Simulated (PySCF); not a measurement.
**PH3: NMR shifts at several levels of theory**

Aim: compute the NMR shifts of PH3 (`P`) at several levels, and see how far they spread and what each costs.

Programs: PySCF 2.14.0, with density-fitted response routines of our own. Each step states its level of theory. These are calculated values for one molecule in the gas phase, unless marked as measured. Atoms are numbered from 0 throughout.

## 1. Starting geometry

4 atoms, charge 0, multiplicity 1; geometry from: GFN2-xTB.

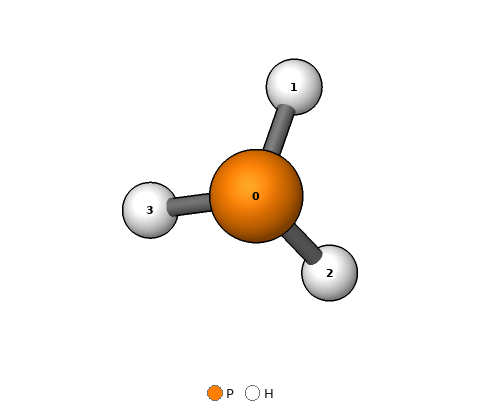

The starting geometry (phosphorus orange, hydrogen white), atoms numbered.

## 2. NMR shieldings: PW91/6-311+G(2d,p)

The job: settings as JSON, then the geometry in Å.

```
{"job": {"kind": "nmr", "xc": "PW91", "basis": "6-311+G(2d,p)", "pop": false}, "charge": 0, "multiplicity": 1}
P     -0.001477     0.003466     0.570380
H     -0.558658     1.008622    -0.205648
H      1.158342    -0.016325    -0.189555
H     -0.587973    -0.990990    -0.198030
```

With the program's defaults for keys left out, this is: GIAO PW91/6-311+G(2d,p) NMR shielding, non-relativistic, gas phase.

Launch:

```sh
$ OMP_NUM_THREADS=1 python probes_run.py task.json out
```

This one command runs all jobs of the session in turn.

Log:

```text
coarse grid: 3488 points
cycle   1  E = -343.1266110318  dE = -1.260e-01  |g| = 1.703e-01  |ddm| = 1.287e+00
cycle   2  E = -343.1282159302  dE = -1.605e-03  |g| = 1.136e-01  |ddm| = 3.132e-01
cycle   3  E = -343.1324391163  dE = -4.223e-03  |g| = 5.042e-02  |ddm| = 1.794e-01
cycle   4  E = -343.1329023273  dE = -4.632e-04  |g| = 4.980e-03  |ddm| = 4.099e-02
cycle   5  E = -343.1329092473  dE = -6.920e-06  |g| = 1.928e-03  |ddm| = 5.885e-03
final grid: 28048 points
cycle   6  E = -343.1330117883  dE = -7.307e-06  |g| = 2.769e-03  |ddm| = 1.557e-02
cycle   7  E = -343.1330121434  dE = -3.551e-07  |g| = 1.988e-03  |ddm| = 3.503e-03
cycle   8  E = -343.1330130014  dE = -8.580e-07  |g| = 1.407e-04  |ddm| = 1.679e-03
cycle   9  E = -343.1330130079  dE = -6.460e-09  |g| = 1.910e-05  |ddm| = 1.447e-04
cycle  10  E = -343.1330130080  dE = -6.986e-11  |g| = 1.151e-05  |ddm| = 3.581e-05
converged SCF energy = -343.1330130080

GIAO shielding tensors (ppm)
atom      isotropic    diamagn.    paramagn.     s11        s22        s33       span
  0 P      597.483     967.092    -369.609    545.170    623.617    623.661     78.491
  1 H       30.502      29.855       0.647     26.209     27.341     37.957     11.748
  2 H       30.502      29.854       0.648     26.209     27.340     37.957     11.748
  3 H       30.500      29.852       0.648     26.207     27.339     37.954     11.747
```

Wall time 0.8 s (1 thread, shared host).

The references, computed at this level on geometries of the same kind, shield at (ppm): 1H TMS 31.93, 31P PH3 597.5. Their shielding less the atom's gives the shift. The references are single molecules in the gas phase, so shifts against H2O, NH3, PH3, H3PO4 or CFCl3 are not on the usual liquid scales and can be off by tens of ppm. This molecule is itself the reference for 31P, where its shift is zero by definition. Atoms listed in one row are averaged.

| atoms | environment | σ (ppm) | δ (ppm) |
| --- | --- | --- | --- |
| H1, H2, H3 | hydrogen on a phosphorus | 30.50 | 1.43 |
| P0 | phosphorus bonded to 3 H | 597.5 | 0.0 |

## 3. NMR shieldings: HF/def2-SVP

The job: settings as JSON, then the geometry in Å.

```
{"job": {"kind": "nmr", "xc": "HF", "basis": "def2-SVP", "pop": false}, "charge": 0, "multiplicity": 1}
P     -0.001477     0.003466     0.570380
H     -0.558658     1.008622    -0.205648
H      1.158342    -0.016325    -0.189555
H     -0.587973    -0.990990    -0.198030
```

Level: GIAO HF/def2-SVP NMR shielding, non-relativistic, gas phase.

Log:

```text
final grid: 28048 points
cycle   1  E = -342.3483664855  dE = -2.196e-01  |g| = 1.544e-01  |ddm| = 1.519e+00
cycle   2  E = -342.3609154756  dE = -1.255e-02  |g| = 4.359e-02  |ddm| = 1.934e-01
cycle   3  E = -342.3620531680  dE = -1.138e-03  |g| = 1.127e-02  |ddm| = 6.459e-02
cycle   4  E = -342.3621558889  dE = -1.027e-04  |g| = 1.714e-03  |ddm| = 2.563e-02
cycle   5  E = -342.3621583905  dE = -2.502e-06  |g| = 2.335e-04  |ddm| = 5.666e-03
cycle   6  E = -342.3621584351  dE = -4.452e-08  |g| = 3.937e-05  |ddm| = 7.732e-04
cycle   7  E = -342.3621584364  dE = -1.339e-09  |g| = 9.417e-06  |ddm| = 1.630e-04
cycle   8  E = -342.3621584365  dE = -7.890e-11  |g| = 1.258e-06  |ddm| = 4.776e-05
converged SCF energy = -342.3621584365

GIAO shielding tensors (ppm)
atom      isotropic    diamagn.    paramagn.     s11        s22        s33       span
  0 P      664.660     963.047    -298.387    630.036    681.953    681.990     51.954
  1 H       30.751      30.720       0.031     26.386     27.400     38.466     12.080
  2 H       30.750      30.718       0.032     26.386     27.399     38.466     12.080
  3 H       30.748      30.717       0.031     26.384     27.398     38.463     12.079
```

Wall time 0.1 s (1 thread, shared host).

In short: δ P0 0.0, H1 1.58 ppm (means over like atoms).

## 4. NMR shieldings: LDA/def2-SVP

The job: settings as JSON, then the geometry in Å.

```
{"job": {"kind": "nmr", "xc": "LDA", "basis": "def2-SVP", "pop": false}, "charge": 0, "multiplicity": 1}
P     -0.001477     0.003466     0.570380
H     -0.558658     1.008622    -0.205648
H      1.158342    -0.016325    -0.189555
H     -0.587973    -0.990990    -0.198030
```

Method: GIAO LDA/def2-SVP NMR shielding, non-relativistic, gas phase.

Log:

```text
coarse grid: 3488 points
cycle   1  E = -341.6823564093  dE = -1.164e-01  |g| = 1.334e-01  |ddm| = 1.561e+00
cycle   2  E = -341.6829864371  dE = -6.300e-04  |g| = 1.356e-01  |ddm| = 6.548e-01
cycle   3  E = -341.6894089194  dE = -6.422e-03  |g| = 1.376e-02  |ddm| = 3.155e-01
cycle   4  E = -341.6894613587  dE = -5.244e-05  |g| = 4.309e-03  |ddm| = 2.006e-02
cycle   5  E = -341.6894689662  dE = -7.608e-06  |g| = 7.334e-05  |ddm| = 5.387e-03
final grid: 28048 points
cycle   6  E = -341.7271862145  dE = -9.319e-07  |g| = 3.534e-04  |ddm| = 4.533e-03
cycle   7  E = -341.7271862202  dE = -5.648e-09  |g| = 2.399e-04  |ddm| = 1.034e-03
cycle   8  E = -341.7271862374  dE = -1.719e-08  |g| = 6.350e-05  |ddm| = 5.760e-04
cycle   9  E = -341.7271862390  dE = -1.619e-09  |g| = 5.989e-06  |ddm| = 1.165e-04
cycle  10  E = -341.7271862390  dE = -1.444e-11  |g| = 4.032e-07  |ddm| = 7.734e-06
converged SCF energy = -341.7271862390

GIAO shielding tensors (ppm)
atom      isotropic    diamagn.    paramagn.     s11        s22        s33       span
  0 P      662.880     964.377    -301.497    611.073    688.763    688.803     77.730
  1 H       30.111      29.425       0.687     25.641     26.659     38.034     12.393
  2 H       30.111      29.423       0.688     25.641     26.658     38.034     12.393
  3 H       30.109      29.422       0.687     25.639     26.657     38.031     12.392
```

Run time: 0.3 s. Hardware: 1 thread, shared host.

This run: δ P0 0.0, H1 1.20 ppm (means over like atoms).

## 5. Nuclear shieldings: PBE/def2-SVP

The job: settings as JSON, then the geometry in Å.

```
{"job": {"kind": "nmr", "xc": "PBE", "basis": "def2-SVP", "pop": false}, "charge": 0, "multiplicity": 1}
P     -0.001477     0.003466     0.570380
H     -0.558658     1.008622    -0.205648
H      1.158342    -0.016325    -0.189555
H     -0.587973    -0.990990    -0.198030
```

Method: GIAO PBE/def2-SVP NMR shielding, non-relativistic, gas phase.

Log:

```text
coarse grid: 3488 points
cycle   1  E = -342.8048754861  dE = -1.214e-01  |g| = 1.110e-01  |ddm| = 1.573e+00
cycle   2  E = -342.8064948407  dE = -1.619e-03  |g| = 1.002e-01  |ddm| = 5.631e-01
cycle   3  E = -342.8100236418  dE = -3.529e-03  |g| = 1.372e-02  |ddm| = 2.490e-01
cycle   4  E = -342.8100783391  dE = -5.470e-05  |g| = 4.168e-03  |ddm| = 2.162e-02
cycle   5  E = -342.8100854872  dE = -7.148e-06  |g| = 7.721e-05  |ddm| = 5.620e-03
final grid: 28048 points
cycle   6  E = -342.8580542829  dE = -4.095e-06  |g| = 1.613e-03  |ddm| = 1.646e-02
cycle   7  E = -342.8580541405  dE =  1.424e-07  |g| = 1.706e-03  |ddm| = 7.012e-03
cycle   8  E = -342.8580551259  dE = -9.855e-07  |g| = 9.113e-05  |ddm| = 3.527e-03
cycle   9  E = -342.8580551295  dE = -3.605e-09  |g| = 8.095e-06  |ddm| = 1.246e-04
cycle  10  E = -342.8580551296  dE = -2.234e-11  |g| = 4.778e-07  |ddm| = 1.109e-05
converged SCF energy = -342.8580551296

GIAO shielding tensors (ppm)
atom      isotropic    diamagn.    paramagn.     s11        s22        s33       span
  0 P      648.195     964.131    -315.935    601.393    671.576    671.616     70.224
  1 H       30.461      30.011       0.450     26.121     27.210     38.052     11.931
  2 H       30.461      30.009       0.451     26.121     27.209     38.052     11.931
  3 H       30.459      30.008       0.451     26.119     27.208     38.050     11.931
```

Run time: 0.5 s. Hardware: 1 thread, shared host.

This run: δ P0 0.0, H1 1.22 ppm (means over like atoms).

## 6. Shielding tensors: BLYP/def2-SVP

The job: settings as JSON, then the geometry in Å.

```
{"job": {"kind": "nmr", "xc": "BLYP", "basis": "def2-SVP", "pop": false}, "charge": 0, "multiplicity": 1}
P     -0.001477     0.003466     0.570380
H     -0.558658     1.008622    -0.205648
H      1.158342    -0.016325    -0.189555
H     -0.587973    -0.990990    -0.198030
```

Method: GIAO BLYP/def2-SVP NMR shielding, non-relativistic, gas phase.

Log:

```text
coarse grid: 3488 points
cycle   1  E = -342.9629064809  dE = -1.218e-01  |g| = 1.138e-01  |ddm| = 1.593e+00
cycle   2  E = -342.9647110352  dE = -1.805e-03  |g| = 1.012e-01  |ddm| = 5.980e-01
cycle   3  E = -342.9683509202  dE = -3.640e-03  |g| = 1.467e-02  |ddm| = 2.668e-01
cycle   4  E = -342.9684125647  dE = -6.164e-05  |g| = 4.585e-03  |ddm| = 2.543e-02
cycle   5  E = -342.9684212297  dE = -8.665e-06  |g| = 1.088e-04  |ddm| = 6.868e-03
final grid: 28048 points
cycle   6  E = -343.0152249033  dE = -1.434e-06  |g| = 7.475e-04  |ddm| = 5.789e-03
cycle   7  E = -343.0152248492  dE =  5.413e-08  |g| = 8.678e-04  |ddm| = 3.299e-03
cycle   8  E = -343.0152251201  dE = -2.709e-07  |g| = 3.061e-05  |ddm| = 1.779e-03
cycle   9  E = -343.0152251204  dE = -2.893e-10  |g| = 7.735e-06  |ddm| = 4.154e-05
converged SCF energy = -343.0152251204

GIAO shielding tensors (ppm)
atom      isotropic    diamagn.    paramagn.     s11        s22        s33       span
  0 P      636.615     963.327    -326.712    594.143    657.830    657.871     63.728
  1 H       30.647      30.236       0.410     26.434     27.547     37.959     11.525
  2 H       30.646      30.235       0.412     26.434     27.547     37.959     11.525
  3 H       30.645      30.234       0.411     26.432     27.545     37.956     11.524
```

Run time: 0.4 s. Hardware: 1 thread, shared host.

Key values: δ P0 0.0, H1 1.16 ppm (means over like atoms).

## 7. Shielding tensors: BP86/def2-SVP

The job: settings as JSON, then the geometry in Å.

```
{"job": {"kind": "nmr", "xc": "BP86", "basis": "def2-SVP", "pop": false}, "charge": 0, "multiplicity": 1}
P     -0.001477     0.003466     0.570380
H     -0.558658     1.008622    -0.205648
H      1.158342    -0.016325    -0.189555
H     -0.587973    -0.990990    -0.198030
```

With the program's defaults for keys left out, this is: GIAO BP86/def2-SVP NMR shielding, non-relativistic, gas phase.

Log:

```text
coarse grid: 3488 points
cycle   1  E = -343.0108643705  dE = -1.210e-01  |g| = 1.107e-01  |ddm| = 1.574e+00
cycle   2  E = -343.0125201717  dE = -1.656e-03  |g| = 9.843e-02  |ddm| = 5.298e-01
cycle   3  E = -343.0158715275  dE = -3.351e-03  |g| = 1.354e-02  |ddm| = 2.339e-01
cycle   4  E = -343.0159242362  dE = -5.271e-05  |g| = 4.238e-03  |ddm| = 2.222e-02
cycle   5  E = -343.0159316626  dE = -7.426e-06  |g| = 1.058e-04  |ddm| = 5.628e-03
final grid: 28048 points
cycle   6  E = -343.0655446094  dE = -2.690e-06  |g| = 1.104e-03  |ddm| = 1.178e-02
cycle   7  E = -343.0655445689  dE =  4.045e-08  |g| = 1.085e-03  |ddm| = 4.403e-03
cycle   8  E = -343.0655449644  dE = -3.955e-07  |g| = 8.464e-05  |ddm| = 2.259e-03
cycle   9  E = -343.0655449674  dE = -3.046e-09  |g| = 1.255e-05  |ddm| = 1.251e-04
cycle  10  E = -343.0655449675  dE = -5.537e-11  |g| = 4.309e-07  |ddm| = 1.516e-05
converged SCF energy = -343.0655449675

GIAO shielding tensors (ppm)
atom      isotropic    diamagn.    paramagn.     s11        s22        s33       span
  0 P      647.147     964.117    -316.969    600.975    670.213    670.253     69.278
  1 H       30.506      30.099       0.407     26.183     27.278     38.056     11.873
  2 H       30.505      30.097       0.408     26.183     27.278     38.056     11.873
  3 H       30.504      30.097       0.407     26.181     27.277     38.053     11.873
```

It took 0.4 s on 1 thread, shared host.

This run: δ P0 0.0, H1 1.24 ppm (means over like atoms).

(Part 1 of 2 ends here.)
